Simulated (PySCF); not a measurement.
```xyz
13
charge 0, multiplicity 1
N     1.7954   -0.0541    0.3887
Si    0.0951   -0.3285    0.5721
C    -0.6825    1.3916    0.7274
F    -0.0896    2.0602    1.7882
C    -0.5991   -1.1676   -0.9808
F    -1.9651   -1.3333   -0.8228
H     2.1553    0.7750    0.8530
H     2.4516   -0.8199    0.4984
H    -0.3059   -1.1523    1.7570
H    -1.7717    1.3340    0.8954
H    -0.5214    1.9796   -0.1944
H    -0.4104   -0.5481   -1.8764
H    -0.1353   -2.1528   -1.1692
```

What structure does this define?

It has 13 atoms: 2 carbon, 7 hydrogen, 2 fluorine, 1 nitrogen and 1 silicon (C2H7F2NSi). Its SMILES string is `N[SiH](CF)CF`. It has no ring. Among its groups: C–F bond, Si–H bond, Si–N bond. The point group is C1. Coordination, clear cases only: 1 Si tetrahedral; 2 C tetrahedral.

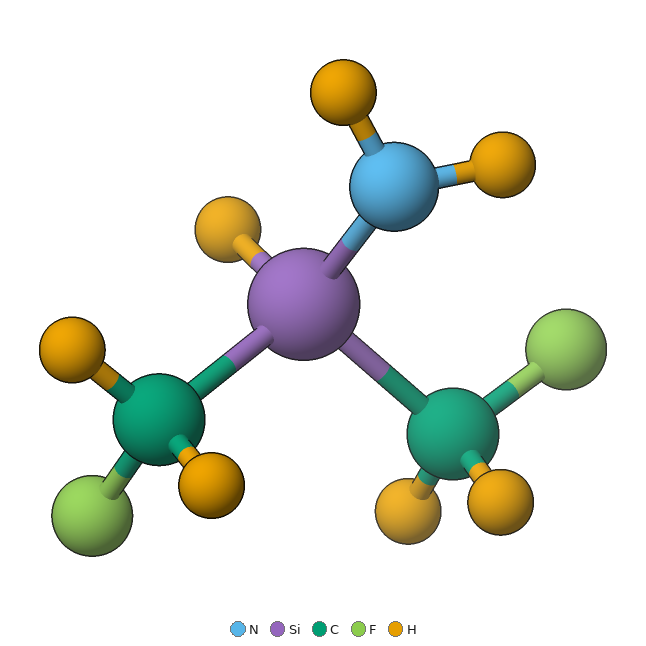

The picture comes from a calculation with PySCF.

The WP04/pcSseg-1 NMR shielding run behind this (13 atoms in its input) took 18 s of wall time on one thread of Intel Xeon Platinum 8259CL, with a peak memory of 0.76 GiB. The host was shared with other jobs.
